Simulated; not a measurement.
Run report: W$_{4}$CS$_{8}$O, single-point calculation (part 1 of 2)

System: W$_{4}$CS$_{8}$O (slab, 14 atoms in the cell).
Method: DFT PBE+D3(BJ), scalar-relativistic, plane waves, PAW, PAW set soft_1, no spin polarisation.

Figures and captions count atoms from 1; the log counts them from 0 in places.

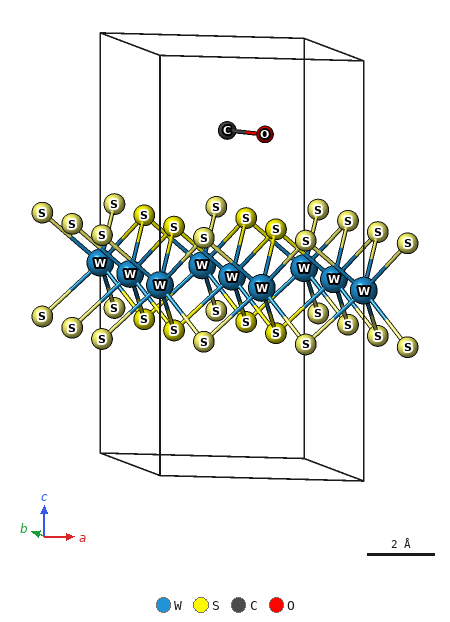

*The input geometry (ball-and-stick view of the cell of the calculation, with the vacuum cut short, seen slightly off an axis; neighbours outside the cell are drawn fainter). An atom can appear more than once, as a periodic image.*

Input:
```yaml
crystal:
  lattice:
    - [6.3191977372, 1.0e-10, 0.0]
    - [-3.1595988687, 5.472585772, 0.0]
    - [0.0, 0.0, 21.1518825352]
  atoms:
    - { symbol: W, position: [0.0, 0.0, 0.263614421] }
    - { symbol: W, position: [0.0, 0.5, 0.263614421] }
    - { symbol: W, position: [0.5, 0.0, 0.263614421] }
    - { symbol: W, position: [0.5, 0.5, 0.263614421] }
    - { symbol: S, position: [0.1666666667, 0.3333333333, 0.3381203788] }
    - { symbol: S, position: [0.1666666667, 0.8333333333, 0.3381203788] }
    - { symbol: S, position: [0.6666666667, 0.3333333333, 0.3381203788] }
    - { symbol: S, position: [0.6666666667, 0.8333333333, 0.3381203788] }
    - { symbol: S, position: [0.1666666667, 0.3333333333, 0.1891084632] }
    - { symbol: S, position: [0.1666666667, 0.8333333333, 0.1891084632] }
    - { symbol: S, position: [0.6666666667, 0.3333333333, 0.1891084632] }
    - { symbol: S, position: [0.6666666667, 0.8333333333, 0.1891084632] }
    - { symbol: C, position: [0.5948998609, 0.9051001391, 0.4610408799] }
    - { symbol: O, position: [0.7384334724, 0.7615665276, 0.4610408799] }
basis:
  ecutwfc: 420
kpoints:
  mp_grid: { grid: [6, 6, 1] }
hamiltonian:
  xc: pbe
  pseudopotentials: { kind: paw, paw: { folder: soft_1 } }
  dispersion: d3bj
scf:
  occupations: { method: gaussian, width: 0.05 }
output:
  forces: true
  eigenvalues: true
  write_density: true
  write_potential: true
  elf: true
  volumetric_format: npy
efield:
  axis: 3
  dipole_correction: true
  ramp_width: 0.04
```

Run on 2 threads of Intel Xeon @ 2.50GHz (Skylake/Cascade Lake), 189 GiB of memory available, shared host.

Launched with:
```bash
dft run input.yaml --threads 2 --pin off --max-ram 6144MiB --backend cpu --events-out ev --progress --plain --runs-dir out
```

The program's output:
```
Engine: dft, x86_64-unknown-linux-gnu
Pseudopotentials: kind: paw
Pseudopotential: W, paw, valence charge 14, recommended cutoff 420 eV (normal), [file]
Pseudopotential: S, paw, valence charge 6, recommended cutoff 420 eV (normal), [file]
Pseudopotential: C, paw, valence charge 4, recommended cutoff 420 eV (normal), [file]
Pseudopotential: O, paw, valence charge 6, recommended cutoff 420 eV (normal), [file]
Functional definition: PBE
  parameter kappa = 0.804
  parameter beta = 0.06672455060314922
  exchange = pbe_x(kappa = kappa, mu = beta*pi^2/3)
  correlation = pbe_c(beta = beta)
Crystal: 14 atoms, lattice volume = 731.482 Å³
Basis set: ecut = 420 eV, 14291 PW (Γ), exchange–correlation on 90×90×288 points (8 copies of the dense FFT grid, shifted against one another)
Bands: 71, of which v1, the nominal top of the filled ones, is band 57 counted from 1 (56 counted from 0)
Symmetry: 2 space group operations
Space group: Cm (ITA 8), of the structure as read, at distance tolerance 9.0e-5 Å
k-points: 13 of 36 (time reversal used)
Non-local potential: W, projectors of the file, l = 0: 3, l = 1: 2, l = 2: 2, l = 3: 1
Non-local potential: S, projectors of the file, l = 0: 2, l = 1: 2, l = 2: 1
Non-local potential: C, projectors of the file, l = 0: 2, l = 1: 2, l = 2: 1
Non-local potential: O, projectors of the file, l = 0: 2, l = 1: 2, l = 2: 1
PAW form: soft (Blöchl's): semilocal exchange-correlation on the pseudo side does not see the compensation charge
PAW one-centre angular grid: W, 590 points (default); XC on 64 Gauss nodes
PAW one-centre angular grid: S, 110 points (default); XC on 64 Gauss nodes
PAW one-centre angular grid: C, 110 points (default); XC on 64 Gauss nodes
PAW one-centre angular grid: O, 110 points (default); XC on 64 Gauss nodes
Initial wavefunctions: pseudopotential atomic-orbital guess
Functional: x = pbe(κ = 0.804, μ = 0.2195149727645171), c = pbe(β = 0.06672455060314922)
SCF iter   1: F=—  HF=-49588.775745 eV  |F-HF|=—  |Δ(HF+E_count)|=         —  Δρ=3.78e-2  dr2=1.28e1  ethr=3.10e-3  p=-0.000 e·Å  D=-2.65e-7 V/Å  ΔV_dip=0.00 eV  dr2_dipole=3.47e-3  V_vac-E_F(+/−)=5.95/5.95 eV  ⟨swp⟩=8.7  Hψ=5052  notcnv=0
efield: sawtooth ramp at fractional position 0.8051 (placed from the atoms, in the widest stretch of the axis that holds none; the zero of the levels goes with the place), width 0.0400; the density the first Hamiltonian is built on has a dipole p = -0.000 e·Å; the dipole correction subtracts the counter field D = -2.65e-7 V/Å, which shifts the + side's vacuum level by +0.00 eV against the − side's; the planar-averaged density in the ramp window peaks in size at 4.6e-7 e/Å³
preconditioner: auto → Resta (q_TF=auto, 2.001 Å⁻¹)  ε∞=3.0  [insulator: Δε(μ)=1.540 eV  Ē_g=8.779 eV  σ=0.050 eV  W_gap=1.00  n_scr=84 (ndim 8)  ℏωp=12.4 eV  f_vac=0.625  D(μ)=0.00/eV (n_scr^D=0)  ε∞_Penn≈3.0  vacuum switching on, ρ_ref=5.6e-3 e/Å³]
SCF iter   2: F=—  HF=-49589.032345 eV  |F-HF|=—  |Δ(HF+E_count)|=   2.57e-1  Δρ=6.17e-2  dr2=3.65e1  ethr=3.10e-3  p=-0.034 e·Å  D=-8.31e-3 V/Å  ΔV_dip=0.18 eV  dr2_dipole=1.61e-2  V_vac-E_F(+/−)=5.77/5.59 eV  ⟨swp⟩=4.0  Hψ=2059  notcnv=0  defer=89  recentre
SCF iter   3: F=—  HF=-49587.033634 eV  |F-HF|=—  |Δ(HF+E_count)|=    2.00e0  Δρ=2.52e-2  dr2=5.82e0  ethr=3.10e-3  p=-0.008 e·Å  D=-2.04e-3 V/Å  ΔV_dip=0.04 eV  dr2_dipole=5.15e-3  V_vac-E_F(+/−)=5.81/5.77 eV  ⟨swp⟩=4.2  Hψ=2262  notcnv=0  defer=89
SCF iter   4: F=—  HF=-49586.053677 eV  |F-HF|=—  |Δ(HF+E_count)|=   9.80e-1  Δρ=7.15e-3  dr2=3.13e-1  ethr=3.10e-3  p=-0.037 e·Å  D=-9.20e-3 V/Å  ΔV_dip=0.19 eV  dr2_dipole=8.37e-4  V_vac-E_F(+/−)=5.66/5.46 eV  ⟨swp⟩=2.2  Hψ=1594  notcnv=0  defer=83
SCF iter   5: F=—  HF=-49586.009468 eV  |F-HF|=—  |Δ(HF+E_count)|=   4.42e-2  Δρ=3.27e-3  dr2=6.78e-2  ethr=2.75e-4  p=-0.063 e·Å  D=-1.56e-2 V/Å  ΔV_dip=0.33 eV  dr2_dipole=1.49e-4  V_vac-E_F(+/−)=5.63/5.30 eV  ⟨swp⟩=3.0  Hψ=1489  notcnv=0  defer=83
SCF iter   6: F=—  HF=-49586.003212 eV  |F-HF|=—  |Δ(HF+E_count)|=   6.26e-3  Δρ=6.04e-4  dr2=4.39e-3  ethr=5.95e-5  p=-0.080 e·Å  D=-1.98e-2 V/Å  ΔV_dip=0.42 eV  dr2_dipole=6.42e-5  V_vac-E_F(+/−)=5.64/5.22 eV  ⟨swp⟩=2.0  Hψ=1399  notcnv=0  defer=83
SCF iter   7: F=—  HF=-49586.003568 eV  |F-HF|=—  |Δ(HF+E_count)|=   3.55e-4  Δρ=3.25e-4  dr2=2.76e-3  ethr=3.85e-6  p=-0.077 e·Å  D=-1.90e-2 V/Å  ΔV_dip=0.40 eV  dr2_dipole=3.75e-4  V_vac-E_F(+/−)=5.62/5.21 eV  ⟨swp⟩=2.1  Hψ=1295  notcnv=0  defer=83
SCF iter   8: F=—  HF=-49586.003385 eV  |F-HF|=—  |Δ(HF+E_count)|=   1.82e-4  Δρ=1.84e-4  dr2=2.64e-4  ethr=2.42e-6  p=-0.083 e·Å  D=-2.04e-2 V/Å  ΔV_dip=0.43 eV  dr2_dipole=2.37e-6  V_vac-E_F(+/−)=5.62/5.19 eV  ⟨swp⟩=2.1  Hψ=1214  notcnv=0  defer=83
SCF iter   9: F=—  HF=-49586.003429 eV  |F-HF|=—  |Δ(HF+E_count)|=   4.40e-5  Δρ=5.65e-5  dr2=4.98e-5  ethr=2.31e-7  p=-0.083 e·Å  D=-2.05e-2 V/Å  ΔV_dip=0.43 eV  dr2_dipole=7.89e-6  V_vac-E_F(+/−)=5.61/5.18 eV  ⟨swp⟩=2.0  Hψ=1373  notcnv=0  defer=83
SCF iter  10: F=—  HF=-49586.003347 eV  |F-HF|=—  |Δ(HF+E_count)|=   8.24e-5  Δρ=3.96e-5  dr2=3.10e-5  ethr=4.36e-8  p=-0.084 e·Å  D=-2.08e-2 V/Å  ΔV_dip=0.44 eV  dr2_dipole=1.42e-6  V_vac-E_F(+/−)=5.61/5.18 eV  ⟨swp⟩=2.0  Hψ=1231  notcnv=0  defer=83
SCF iter  11: F=—  HF=-49586.003344 eV  |F-HF|=—  |Δ(HF+E_count)|=   3.05e-6  Δρ=1.53e-5  dr2=2.25e-6  ethr=2.72e-8  p=-0.084 e·Å  D=-2.07e-2 V/Å  ΔV_dip=0.44 eV  dr2_dipole=1.44e-8  V_vac-E_F(+/−)=5.61/5.18 eV  ⟨swp⟩=2.0  Hψ=1173  notcnv=0  defer=83
SCF iter  12: F=—  HF=-49586.003344 eV  |F-HF|=—  |Δ(HF+E_count)|=   4.33e-8  Δρ=5.42e-6  dr2=1.73e-7  ethr=1.97e-9  p=-0.084 e·Å  D=-2.07e-2 V/Å  ΔV_dip=0.44 eV  dr2_dipole=5.14e-9  V_vac-E_F(+/−)=5.61/5.18 eV  ⟨swp⟩=2.0  Hψ=1326  notcnv=0  defer=83
SCF iter  13: F=-49586.003344 eV  HF=-49586.003344 eV  |F-HF|=3.65e-8  |Δ(HF+E_count)|=   7.67e-8  Δρ=2.76e-6  dr2=6.16e-8  ethr=8.77e-11  p=-0.084 e·Å  D=-2.07e-2 V/Å  ΔV_dip=0.44 eV  dr2_dipole=8.99e-10  V_vac-E_F(+/−)=5.61/5.18 eV  ⟨swp⟩=22.7  Hψ=8482  notcnv=0
SCF 1 converged in 13 iterations: F = -49586.003344 eV  dr2 = 6.16e-8
  greatest PAW one-centre occupation: 0.999 electrons in one spin orbital (limit 2), on the W atom at site 2 (counted from 0), in its partial waves of l = 0
```

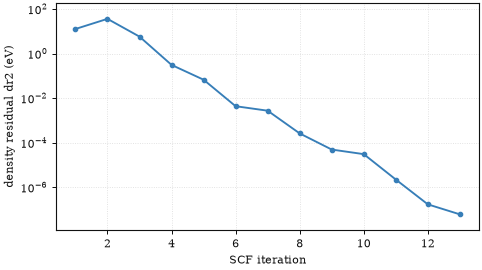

*Convergence of the self-consistent field: density residual dr2 against the SCF iteration.*

The residual comes down, with one marked jump up, by a factor of about 3, at step 2.

```
WARN: The output density's exchange-correlation potential varies sharply where the density is thin. Do not read a vacuum level from v_tot or v_xc, or from such a field of the output density. On a cell that repeats whose density bears no net charge and no dipole along the vacuum's axis use v_es (v_loc + v_h of the components); under efield.dipole_correction with no amplitude use v_es + v_field, which holds any external_charges[].barrier, or the levels of the report's work_function block, which leave it out; under a non-zero efield.amplitude the vacuum is tilted and has no level; on a cell that repeats and bears such a dipole with no correction it is tilted too, and efield.dipole_correction with no amplitude gives each side of its ramp a level where efield: is served; in a cell that repeats whose density bears a net charge (total_charge, or a fill off its count) it is curved and has none; of a slab under crystal.periodic whose density bears no net charge use v_es, which has a level on each side, short of where the two are joined; of another it falls or rises all the way out and has none; of a slab beside external_charges read slab_vacuum_level instead, which it has where they leave it neutral. The grid or the basis barely resolves most such structure, and the values can differ between equally converged runs; as a rule a tighter scf.convergence.dr2_threshold does not remove it. Where the density itself ripples (under the LDA too) a higher basis.ecutwfc lessens it. The files hold the spikes' plane waves up to the density's cutoff. Files: v_tot_of_output_density and the like, and their columns of v_z.tsv (output.write_potential); v_xc_of_output_density and the like, and their columns of v_comp_z.tsv (output.write_potential_components). Measured: with its Gaussian average of σ = 0.25 Å subtracted twice, the exchange-correlation potential is over 0.1 eV at 1010 of the grid points where the equally averaged density (valence and model cores) is under 1e-3 e/Å³, and 0.838 eV at the most among them, at an averaged density of 8.8e-4 e/Å³. The input density's (outcome.potential() and, of a run that writes arrays, v_tot and v_xc) is over 0.1 eV, so measured, at 1008 points of its own thin density, 0.838 eV at the most. See output.write_potential in the manual, Limitations
SCF converged after 13 iterations
Free energy (F): -49586.003344 eV
Harris-Foulkes:  -49586.003344 eV  (|F-HF|=3.65e-8)
Internal energy: -49586.003344 eV  (E = F + TS)
E sigma→0 (E₀):  -49586.003344 eV
Fermi energy:    -0.195002 eV
Dipole field:    D = -0.020760 V/Å  (p = -0.083922 e·Å, saw-weighted, corrected)
Work function:   Φ+ = 5.6139 eV   Φ− = 5.1747 eV
Levels:          The Fermi level and band energies are counted from a zero that moves with the ramp; work functions are not
--- Per-component energies (eV) ---
  E_band       = -2049.611563
  E_kinetic    = 2764.957063
  E_local      = -71754.747759  (includes V_loc(G=0)·N_el)
  E_nonlocal   = 253.531337
  E_hartree    = 34594.024284
  E_xc         = -1894.629741
  E_vxc        = -1728.327553  (∫ρ·V_xc dr)
  E_paw        = -39437.240822  (= ΣΔE_a)
  E_vpaw       = -770.844470  (= ΣTr[D̂ρ^β])
  E_aug_tail   = 0.001328  (compensation charges beyond the density's cutoff)
  E_efield     = 0.000871  (sawtooth field / dipole correction)
  E_vefield    = -2.207995  (∫n·V_field dr)
  E_ewald      = 25892.072071
  E_disp       = -3.971977  (pairwise vdW)
  E_smearing   = -0.000000  (= −TS)
  E_closure    = -0.000000  (closes the sum)
  Σ components = -49586.003344   (vs F -49586.003344, Δ=0.00e0)
```

The PBE+D3(BJ) single point behind this (14 atoms in its input) needed 86 s of wall time on 2 threads of Intel Xeon at 2.5 GHz (Skylake/Cascade Lake). The machine was shared with other jobs. The program was a development build.
